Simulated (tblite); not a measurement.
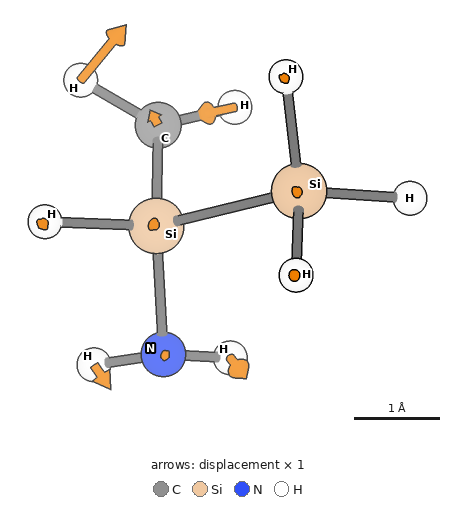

A relaxation of CH₈NSi₂ (multiplicity 2). The starting structure is drawn; orange arrows show the displacements, at their true length. The two geometries are superimposed by the best rigid fit.

Style: ball-and-stick. Shown from a free direction.

The calculation used GFN2-xTB geometry optimisation, gas phase in tblite. 

Question: Atoms of which element are displaced furthest, and by how much?

Answer: Hydrogen: up to 0.99 Å, against 0.22 Å for carbon.

Question: Describe the change and its energy.

Answer: The largest move after the best rigid fit is that of an H atom, 0.99 Å. Largest moves by element: H 0.99 Å, C 0.22 Å, Si 0.15 Å, N 0.11 Å. Some distances before and after: C–Si 1.792 → 1.830 Å, N–Si 1.696 → 1.733 Å, H–Si 1.501 → 1.464 Å, C–H 1.093 → 1.077 Å. Among the angles between lasting bonds that change: C–Si–N 106.2° → 117.2°, N–Si–Si 114.2° → 104.1°, Si–N–H 108.5° → 117.6°. Among other motions, groups turn about C–Si by about 55°. The energy falls by 42.5 kJ/mol in 76 geometry steps. Cost: 0.22 s on 1 thread of AMD EPYC 9R45 96-Core Processor, on a shared host.
